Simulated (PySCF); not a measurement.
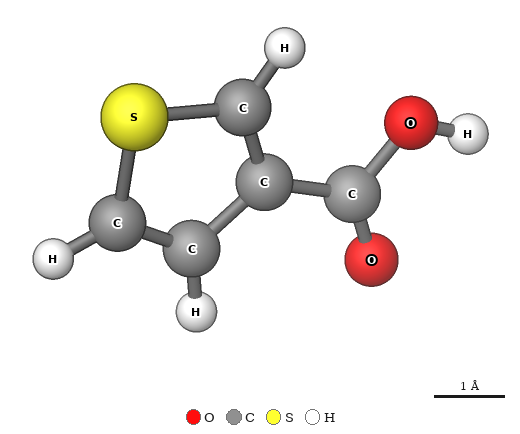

C5H4O2S, before the relaxation. The picture is a ball-and-stick view, seen at a tilt.

The start comes from GFN2-xTB.

All numbers below come from PBE0-D3(BJ)/def2-SVP geometry optimisation, gas phase (PySCF).

```xyz
12

O     1.8759   -1.5215   -0.4087
C     1.5104   -0.4066   -0.1321
O     2.3767    0.5981    0.0918
C     0.1110    0.0111   -0.0016
C    -0.9813   -0.8810   -0.1916
C    -2.1768   -0.2730   -0.0200
S    -2.0036    1.3971    0.3754
C    -0.3023    1.2781    0.3098
H     3.2844    0.2715   -0.0075
H    -0.8454   -1.9167   -0.4425
H    -3.1592   -0.6935   -0.0995
H     0.3113    2.1357    0.5004
```

**Where does the relaxation end?**

The largest move after the best rigid fit is that of H9, 0.049 Å. Largest moves by element: H 0.049 Å, C 0.020 Å, O 0.011 Å, S 0.007 Å. Among the contacts that change: C5–H10 1.074 → 1.090 Å, C5–C6 1.352 → 1.366 Å, C4–C8 1.369 → 1.377 Å, C2–C4 1.466 → 1.474 Å. Among the angles between lasting bonds that change: C2–O3–H9 109.5° → 106.2°. After 7 geometry steps the energy has fallen by 0.036 eV. The largest force component goes from 0.69 to 0.019 eV/Å.

History of the run:

| step | E − E(0), eV | largest force component, eV/Å |
| --- | --- | --- |
| 0 | 0.0000 | 0.6908 |
| 1 | -0.0189 | 0.1843 |
| 2 | -0.0289 | 0.2871 |
| 3 | -0.0309 | 0.2323 |
| 4 | -0.0341 | 0.2419 |
| 5 | -0.0359 | 0.0380 |
| 6 | -0.0360 | 0.0479 |
| 7 | -0.0361 | 0.0192 |

The structure at the end:

```xyz
12

O     1.8750   -1.5147   -0.4065
C     1.5200   -0.3964   -0.1302
O     2.3853    0.6046    0.0928
C     0.1131    0.0238   -0.0014
C    -0.9735   -0.8813   -0.1942
C    -2.1844   -0.2742   -0.0190
S    -2.0088    1.3933    0.3771
C    -0.3061    1.2970    0.3128
H     3.2704    0.2249   -0.0134
H    -0.8309   -1.9314   -0.4490
H    -3.1776   -0.7136   -0.1000
H     0.3188    2.1674    0.5049
```

Run time: the PBE0-D3(BJ)/def2-SVP geometry optimisation behind this (12 atoms in its input) needed 92 s on one thread (processor not recorded).
